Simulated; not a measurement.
Geometry relaxation of EuZn5 (part 1 of 3)

- system: EuZn5 (P6/mmm, 6 atoms in the cell)
- method: DFT r2SCAN, scalar-relativistic, plane waves, PAW, spin-polarised

The structure was built on a prototype by a generator; it need not be a known phase. Figures and captions count atoms from 1; the log counts them from 0 in places.

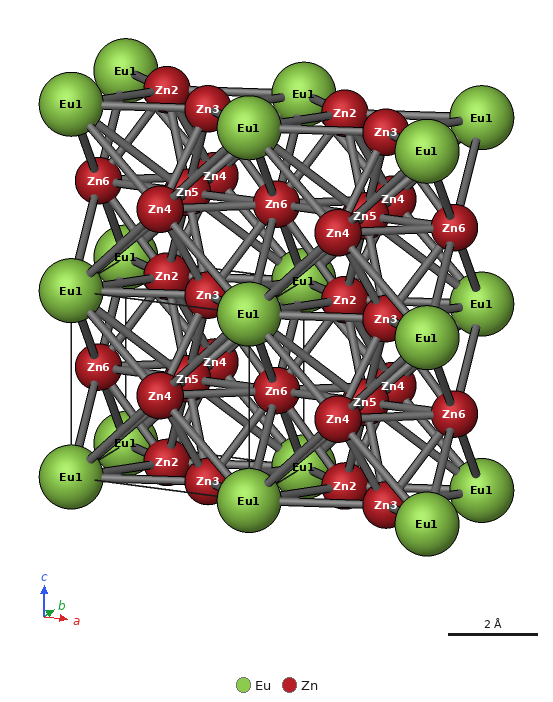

*The structure as given in the input (ball-and-stick view of the cell of the calculation, repeated 2 × 1 × 2, seen slightly off an axis; atoms are numbered from 1 in the order of the input). An atom can appear more than once, as a periodic image.*

The input:
```yaml
crystal:
  lattice:
    - [5.50143781, 0.0, 0.0]
    - [-2.75071891, 4.7643849, 0.0]
    - [0.0, 0.0, 4.25763448]
  atoms:
    - { symbol: Eu, position: [0.0, 0.0, 0.0], spin: 7.48 }
    - { symbol: Zn, position: [0.3333333333, 0.6666666667, 0.0] }
    - { symbol: Zn, position: [0.6666666667, 0.3333333333, 0.0] }
    - { symbol: Zn, position: [0.5, 0.0, 0.5] }
    - { symbol: Zn, position: [0.5, 0.5, 0.5] }
    - { symbol: Zn, position: [0.0, 0.5, 0.5] }
basis:
  ecutwfc: 500
kpoints:
  mp_grid: { grid: [6, 6, 8] }
hamiltonian:
  xc: r2scan
scf:
  occupations: { method: gaussian, width: 0.05 }
  lower_state_search: "off"
output:
  forces: true
  stress: true
  eigenvalues: true
  populations: true
  hubbard: { sites: [{ species: Eu, l: f }] }
  write_density: true
  write_potential: true
  elf: true
  volumetric_format: npy
magnetization:
  spin_polarized: true
relax:
  adjacent_minimum: "off"
  f_tol: 0.005
  max_steps: 80
  cell: { stress_tol: 0.05 }
```

Machine: 8 threads of Arm Neoverse N1, 24 GiB of memory available, shared host.

Launch command:
```bash
dft run input.yaml --threads 8 --pin off --max-ram 14336MiB --backend cpu --events-out ev --progress --plain --runs-dir out
```

Log:
```
Eu: projections on atomic orbitals take those of the free atom [Kr 4d10] 4f7 5s2 5p6 5d0 6s2, of charge +0.00 (hamiltonian.pseudopotentials.projection_atoms); the dataset's partial waves leave at most 1.0e-3 of an orbital's norm unspanned inside its sphere
Engine: dft, aarch64-unknown-linux-gnu
Pseudopotentials: kind: paw
Pseudopotential: Eu, paw, valence charge 17, recommended cutoff 500 eV (meta_gga), Eu.paw
Pseudopotential: Zn, paw, valence charge 12, recommended cutoff 500 eV (meta_gga), Zn.paw
Functional definition: r2SCAN
  parameter k0 = 0.174
  parameter k1 = 0.065
  parameter a1 = 4.9479
  exchange = r2scan_x(k0 = k0, k1 = k1, a1 = a1)
  correlation = r2scan_c
Crystal: 6 atoms, lattice volume = 111.597 Å³
Basis set: ecut = 500 eV, 2841 PW (Γ), exchange–correlation on 180×180×128 points (64 copies of the dense FFT grid, shifted against one another)
Bands: 51, of which v1, the nominal top of the filled ones, is band 39 counted from 1 (38 counted from 0)
Symmetry: 24 space group operations
Space group: P6/mmm (ITA 191), of the structure as read, at distance tolerance 4.8e-5 Å
Magnetic group: BNS 191.233 (UNI 1463), of the structure as read, at distance tolerance 4.8e-5 Å
k-points: 35 of 288
Non-local potential: Eu, projectors of the file, l = 0: 3, l = 1: 2, l = 2: 2, l = 3: 3
Non-local potential: Zn, projectors of the file, l = 0: 2, l = 1: 2, l = 2: 3, l = 3: 1
PAW form: soft (Blöchl's): semilocal exchange-correlation on the pseudo side does not see the compensation charge
PAW frozen core: Eu, regenerated for the run's functional (the file was generated under x = pbe(κ = 0.804, μ = 0.2195149727645171), c = pbe(β = 0.06672455060314922))
PAW frozen core: Zn, regenerated for the run's functional (the file was generated under x = pbe(κ = 0.804, μ = 0.2195149727645171), c = pbe(β = 0.06672455060314922))
PAW one-centre angular grid: Eu, 2702 points (default); XC on 160 Gauss nodes
PAW one-centre angular grid: Zn, 590 points (default); XC on 261 of its mesh's 2673 points in the sphere
Initial density: superposition of atomic densities (chi_scale 0.1, normalization cell)
Starting moments: Σ|m| = 7.48 μB on 1 of 6 sites
Initial wavefunctions: pseudopotential atomic-orbital guess
Functional: x = r2scan, c = r2scan; τ floored in thin density (d = 2e-4 eV/Å³)
SCF iter   1: F=-25405.071031 eV  HF=-25407.002590 eV  |F-HF|=1.93e0  |Δ(HF+E_count)|=         —  Δρ=1.88e-1 (↑1.88e-1 ↓1.40e-1)  dr2=6.78e0  dr2_τ=3.40e-1  dr2_m=2.69e1  M=7.939 μB ∫|m|=7.982 μB  β_m=1.00  ethr=3.10e-3  ⟨swp⟩=7.5  Hψ=15717  notcnv=0  defer=15
preconditioner: auto → Kerker (q_TF=auto, 2.565 Å⁻¹)  [metal: Δε(μ)=0.009 eV  Ē_g=9.711 eV  σ=0.050 eV  W_gap=0.10  n_scr=26 (ndim 8)  ℏωp=30.4 eV  f_vac=0.000  D(μ)=4.69/eV (n_scr^D=44)]
spin=Collinear: Kerker preconditioning applied to the charge; magnetization (m = ρ↑ − ρ↓) channel mixes plain (no charge-response kernel on spin).
SCF iter   2: F=-25408.654380 eV  HF=-25399.822490 eV  |F-HF|=8.83e0  |Δ(HF+E_count)|=    7.18e0  Δρ=3.89e-2 (↑3.89e-2 ↓1.96e-2)  dr2=1.72e0  dr2_τ=5.14e-2  dr2_m=7.05e-1  M=7.410 μB ∫|m|=7.516 μB  β_m=1.00  ethr=3.10e-3  ⟨swp⟩=3.2  Hψ=9638  notcnv=0  defer=213  κ⁻¹=1.0e0(r=1)
SCF iter   3: F=-25409.337637 eV  HF=-25402.794806 eV  |F-HF|=6.54e0  |Δ(HF+E_count)|=    2.97e0  Δρ=1.34e-2 (↑1.34e-2 ↓6.91e-3)  dr2=2.56e-1  dr2_τ=2.46e-3  dr2_m=3.88e-2  M=7.032 μB ∫|m|=7.148 μB  β_m=0.30  ethr=2.23e-3  ⟨swp⟩=3.4  Hψ=6988  notcnv=0  defer=235  κ⁻¹=1.9e-2(r=2)
SCF iter   4: F=-25409.749401 eV  HF=-25406.261228 eV  |F-HF|=3.49e0  |Δ(HF+E_count)|=    3.47e0  Δρ=7.71e-3 (↑7.71e-3 ↓6.63e-3)  dr2=3.25e-1  dr2_τ=4.33e-3  dr2_m=5.62e-3  M=7.101 μB ∫|m|=7.251 μB  β_m=1.00  ethr=3.33e-4  ⟨swp⟩=2.9  Hψ=7734  notcnv=0  defer=241  κ⁻¹=3.8e-3(r=3)
SCF iter   5: F=-25404.926848 eV  HF=-25408.491843 eV  |F-HF|=3.56e0  |Δ(HF+E_count)|=    2.23e0  Δρ=6.82e-2 (↑6.82e-2 ↓4.44e-3)  dr2=5.13e0  dr2_τ=6.79e-3  dr2_m=1.21e0  M=6.419 μB ∫|m|=6.530 μB  β_m=0.30  ethr=3.33e-4  ⟨swp⟩=4.0  Hψ=9217  notcnv=0  defer=291  κ⁻¹=3.4e-4(r=4)
SCF iter   6: F=-25410.111888 eV  HF=-25409.087787 eV  |F-HF|=1.02e0  |Δ(HF+E_count)|=   5.96e-1  Δρ=6.14e-3 (↑3.10e-3 ↓6.14e-3)  dr2=4.75e-2  dr2_τ=7.23e-3  dr2_m=6.47e-3  M=6.991 μB ∫|m|=7.082 μB  β_m=1.00  ethr=3.33e-4  ⟨swp⟩=3.7  Hψ=7953  notcnv=0  defer=295  κ⁻¹=7.7e-5(r=5)
SCF iter   7: F=-25409.882013 eV  HF=-25409.607859 eV  |F-HF|=2.74e-1  |Δ(HF+E_count)|=   5.20e-1  Δρ=1.61e-2 (↑1.61e-2 ↓1.35e-3)  dr2=2.86e-1  dr2_τ=7.65e-4  dr2_m=6.45e-2  M=7.092 μB ∫|m|=7.223 μB  β_m=1.00  ethr=6.17e-5  ⟨swp⟩=3.8  Hψ=7485  notcnv=0  defer=286  κ⁻¹=3.2e-6(r=6)
SCF iter   8: F=-25409.902744 eV  HF=-25409.996790 eV  |F-HF|=9.40e-2  |Δ(HF+E_count)|=   3.89e-1  Δρ=1.44e-2 (↑1.44e-2 ↓2.51e-3)  dr2=2.86e-1  dr2_τ=8.93e-4  dr2_m=4.21e-2  M=7.087 μB ∫|m|=7.215 μB  β_m=1.00  ethr=6.17e-5  ⟨swp⟩=2.7  Hψ=7624  notcnv=0  defer=259  κ⁻¹=3.0e-7(r=7)
SCF iter   9: F=-25408.421590 eV  HF=-25410.190608 eV  |F-HF|=1.77e0  |Δ(HF+E_count)|=   1.94e-1  Δρ=3.80e-2 (↑3.80e-2 ↓2.23e-3)  dr2=1.58e0  dr2_τ=1.49e-3  dr2_m=3.87e-1  M=6.594 μB ∫|m|=6.745 μB  β_m=0.30  ethr=6.17e-5  ⟨swp⟩=3.8  Hψ=8715  notcnv=0  defer=300  κ⁻¹=1.4e-7(r=8)
SCF iter  10: F=-25410.051773 eV  HF=-25410.178937 eV  |F-HF|=1.27e-1  |Δ(HF+E_count)|=   1.17e-2  Δρ=7.17e-3 (↑7.17e-3 ↓3.81e-3)  dr2=1.22e-1  dr2_τ=1.92e-3  dr2_m=3.73e-3  M=6.916 μB ∫|m|=7.000 μB  β_m=1.00  ethr=6.17e-5  ⟨swp⟩=2.8  Hψ=6316  notcnv=0  defer=309  κ⁻¹=6.0e-8(r=8)
SCF iter  11: F=-25410.233523 eV  HF=-25410.211444 eV  |F-HF|=2.21e-2  |Δ(HF+E_count)|=   3.25e-2  Δρ=5.60e-3 (↑5.60e-3 ↓4.46e-3)  dr2=3.55e-3  dr2_τ=8.63e-4  dr2_m=2.57e-2  M=7.027 μB ∫|m|=7.109 μB  β_m=1.00  ethr=6.17e-5  ⟨swp⟩=2.6  Hψ=6904  notcnv=0  defer=309  κ⁻¹=5.3e-8(r=8)
SCF iter  12: F=-25410.020200 eV  HF=-25410.232488 eV  |F-HF|=2.12e-1  |Δ(HF+E_count)|=   2.10e-2  Δρ=1.38e-2 (↑1.38e-2 ↓5.93e-4)  dr2=2.24e-1  dr2_τ=9.70e-5  dr2_m=4.67e-2  M=7.087 μB ∫|m|=7.205 μB  β_m=1.00  ethr=4.61e-6  ⟨swp⟩=3.6  Hψ=7699  notcnv=0  defer=312  κ⁻¹=5.1e-8(r=8)
SCF iter  13: F=-25410.028111 eV  HF=-25410.255318 eV  |F-HF|=2.27e-1  |Δ(HF+E_count)|=   2.28e-2  Δρ=1.25e-2 (↑1.25e-2 ↓1.65e-3)  dr2=2.11e-1  dr2_τ=3.28e-4  dr2_m=3.44e-2  M=7.083 μB ∫|m|=7.199 μB  β_m=1.00  ethr=4.61e-6  ⟨swp⟩=2.4  Hψ=6579  notcnv=0  defer=293  κ⁻¹=9.2e-8(r=8)
SCF iter  14: F=-25410.065872 eV  HF=-25410.258033 eV  |F-HF|=1.92e-1  |Δ(HF+E_count)|=   2.72e-3  Δρ=1.11e-2 (↑1.11e-2 ↓1.66e-3)  dr2=1.70e-1  dr2_τ=3.21e-4  dr2_m=2.67e-2  M=7.079 μB ∫|m|=7.189 μB  β_m=1.00  ethr=4.61e-6  ⟨swp⟩=2.5  Hψ=6781  notcnv=0  defer=289  κ⁻¹=2.6e-8(r=8)
SCF iter  15: F=-25410.044825 eV  HF=-25410.261467 eV  |F-HF|=2.17e-1  |Δ(HF+E_count)|=   3.43e-3  Δρ=1.16e-2 (↑1.16e-2 ↓1.59e-3)  dr2=1.87e-1  dr2_τ=2.53e-4  dr2_m=2.98e-2  M=7.081 μB ∫|m|=7.193 μB  β_m=1.00  ethr=4.61e-6  ⟨swp⟩=2.0  Hψ=5348  notcnv=0  defer=289  κ⁻¹=4.1e-8(r=8)
SCF iter  16: F=-25410.072282 eV  HF=-25410.252371 eV  |F-HF|=1.80e-1  |Δ(HF+E_count)|=   9.10e-3  Δρ=1.07e-2 (↑1.07e-2 ↓1.52e-3)  dr2=1.57e-1  dr2_τ=2.41e-4  dr2_m=2.53e-2  M=7.078 μB ∫|m|=7.185 μB  β_m=1.20  ethr=4.61e-6  ⟨swp⟩=2.4  Hψ=6470  notcnv=0  defer=289
Mixer restart at iter 16: flushing history
spin-set hold released at iteration 16 (site moments' squared step at or under half its running peak, from the soft ceiling on): the magnetisation degrees of freedom join the quasi-Newton model from the next iteration; the mixer history was flushed
SCF iter  17: F=-25410.119038 eV  HF=-25410.238232 eV  |F-HF|=1.19e-1  |Δ(HF+E_count)|=   1.41e-2  Δρ=1.48e-2 (↑1.48e-2 ↓4.73e-3)  dr2=1.09e-1  dr2_τ=1.66e-3  dr2_m=9.68e-2  M=6.943 μB ∫|m|=7.023 μB  β_m=1.20  ethr=4.61e-6  ⟨swp⟩=3.6  Hψ=9015  notcnv=0  defer=293  κ⁻¹=1.0e0(r=1)
SCF iter  18: F=-25410.233052 eV  HF=-25410.234260 eV  |F-HF|=1.21e-3  |Δ(HF+E_count)|=   3.97e-3  Δρ=1.29e-3 (↑1.29e-3 ↓2.56e-4)  dr2=3.90e-3  dr2_τ=2.34e-5  dr2_m=3.24e-4  M=7.036 μB ∫|m|=7.118 μB  β_m=1.20  ethr=4.61e-6  ⟨swp⟩=2.5  Hψ=8442  notcnv=0  defer=288  κ⁻¹=3.6e-3(r=2)
SCF iter  19: F=-25410.236677 eV  HF=-25410.235291 eV  |F-HF|=1.39e-3  |Δ(HF+E_count)|=   1.03e-3  Δρ=3.47e-4 (↑3.47e-4 ↓2.64e-4)  dr2=2.28e-4  dr2_τ=2.55e-6  dr2_m=1.20e-5  M=7.026 μB ∫|m|=7.106 μB  β_m=1.20  ethr=4.61e-6  ⟨swp⟩=1.6  Hψ=3853  notcnv=0  defer=289  κ⁻¹=1.3e-4(r=3)
SCF iter  20: F=-25410.236652 eV  HF=-25410.236284 eV  |F-HF|=3.68e-4  |Δ(HF+E_count)|=   9.93e-4  Δρ=4.14e-4 (↑4.14e-4 ↓1.90e-4)  dr2=3.40e-4  dr2_τ=1.67e-6  dr2_m=7.71e-5  M=7.029 μB ∫|m|=7.110 μB  β_m=1.20  ethr=2.96e-7  ⟨swp⟩=2.0  Hψ=6618  notcnv=0  defer=289  κ⁻¹=2.5e-5(r=4)
SCF iter  21: F=-25410.237062 eV  HF=-25410.237107 eV  |F-HF|=4.58e-5  |Δ(HF+E_count)|=   8.23e-4  Δρ=2.72e-4 (↑2.72e-4 ↓6.00e-5)  dr2=7.93e-5  dr2_τ=1.88e-7  dr2_m=1.38e-5  M=7.024 μB ∫|m|=7.104 μB  β_m=1.20  ethr=2.96e-7  ⟨swp⟩=2.0  Hψ=6633  notcnv=0  defer=289  κ⁻¹=1.7e-5(r=5)
SCF iter  22: F=-25410.237021 eV  HF=-25410.237077 eV  |F-HF|=5.60e-5  |Δ(HF+E_count)|=   3.05e-5  Δρ=3.02e-4 (↑3.02e-4 ↓3.16e-5)  dr2=1.01e-4  dr2_τ=2.53e-7  dr2_m=2.41e-5  M=7.023 μB ∫|m|=7.103 μB  β_m=1.20  ethr=1.03e-7  ⟨swp⟩=2.0  Hψ=4997  notcnv=0  defer=288  κ⁻¹=3.6e-7(r=6)
SCF iter  23: F=-25410.237084 eV  HF=-25410.237091 eV  |F-HF|=6.17e-6  |Δ(HF+E_count)|=   1.37e-5  Δρ=1.26e-4 (↑1.26e-4 ↓2.06e-5)  dr2=1.83e-5  dr2_τ=6.78e-8  dr2_m=4.25e-6  M=7.024 μB ∫|m|=7.104 μB  β_m=1.20  ethr=1.03e-7  ⟨swp⟩=2.0  Hψ=3557  notcnv=0  defer=288  κ⁻¹=1.7e-7(r=7)
SCF iter  24: F=-25410.237096 eV  HF=-25410.237099 eV  |F-HF|=3.34e-6  |Δ(HF+E_count)|=   8.50e-6  Δρ=7.31e-5 (↑7.31e-5 ↓1.20e-5)  dr2=6.00e-6  dr2_τ=1.01e-8  dr2_m=1.20e-6  M=7.025 μB ∫|m|=7.106 μB  β_m=1.20  ethr=2.37e-8  ⟨swp⟩=2.0  Hψ=5969  notcnv=0  defer=288  κ⁻¹=1.4e-8(r=8)
SCF iter  25: F=-25410.237097 eV  HF=-25410.237100 eV  |F-HF|=2.66e-6  |Δ(HF+E_count)|=   6.31e-7  Δρ=5.96e-5 (↑5.96e-5 ↓3.59e-6)  dr2=3.78e-6  dr2_τ=3.19e-9  dr2_m=8.93e-7  M=7.025 μB ∫|m|=7.106 μB  β_m=1.20  ethr=7.79e-9  ⟨swp⟩=2.0  Hψ=5298  notcnv=0  defer=288  κ⁻¹=2.0e-8(r=8)
SCF iter  26: F=-25410.237099 eV  HF=-25410.237099 eV  |F-HF|=3.62e-8  |Δ(HF+E_count)|=   6.32e-7  Δρ=1.66e-5 (↑1.66e-5 ↓2.71e-6)  dr2=3.75e-7  dr2_τ=5.51e-10  dr2_m=6.49e-8  M=7.025 μB ∫|m|=7.105 μB  β_m=1.20  ethr=4.92e-9  ⟨swp⟩=2.0  Hψ=3624  notcnv=0  defer=288  κ⁻¹=8.8e-7(r=8)
SCF iter  27: F=-25410.237099 eV  HF=-25410.237099 eV  |F-HF|=1.35e-7  |Δ(HF+E_count)|=   9.88e-8  Δρ=3.02e-6 (↑3.02e-6 ↓2.04e-6)  dr2=3.08e-8  dr2_τ=4.55e-10  dr2_m=1.74e-9  M=7.025 μB ∫|m|=7.105 μB  β_m=1.20  ethr=1.30e-10  ⟨swp⟩=15.3  Hψ=28598  notcnv=0  κ⁻¹=1.5e-6(r=8)
SCF iter  28: F=-25410.237099 eV  HF=-25410.237099 eV  |F-HF|=3.42e-10  |Δ(HF+E_count)|=   1.80e-7  Δρ=1.17e-6 (↑1.06e-6 ↓1.17e-6)  dr2=8.43e-9  dr2_τ=8.26e-11  dr2_m=1.76e-10  M=7.025 μB ∫|m|=7.105 μB  ethr=4.00e-11  ⟨swp⟩=9.0  Hψ=23225  notcnv=0
SCF 1 converged in 28 iterations: F = -25410.237099 eV  dr2 = 8.43e-9
  greatest PAW one-centre occupation: 0.997 electrons in one spin orbital (limit 2), on the Eu atom at site 0 (counted from 0), in its partial waves of l = 0
relax step   1: F+E_penalty+E_count = -25410.23709940 eV  Δ(F+E_penalty+E_count) = +0.000e0 eV  max|allowed force component| = 1.850e-17 eV/Å  Δτ_max = 0.0000 Å  P = -3.794 GPa  Ω = 111.597 Å³  (28 SCF iters, dr2 threshold 1.00e-7 eV, accepted)
Crystal: 6 atoms, lattice volume = 105.856 Å³
Basis set: ecut = 500 eV, 2679 PW (Γ), exchange–correlation on 180×180×128 points (64 copies of the dense FFT grid, shifted against one another)
Initial density: handed on by an earlier stage of this run
Starting moments: Σ|m| = 7.48 μB on 1 of 6 sites; this step starts from the density that it was given
Initial wavefunctions: those handed on with the density
iter 1 solved again at ethr=4.63e-5 eV; its pass at ethr=3.10e-3 eV (dr2=3.57e-2 eV) is discarded
```

The r2SCAN cell relaxation behind this (6 atoms in its input) took 2 min (wall time) on 8 threads of Arm Neoverse N1. The machine was shared with other jobs. The program was a development build.
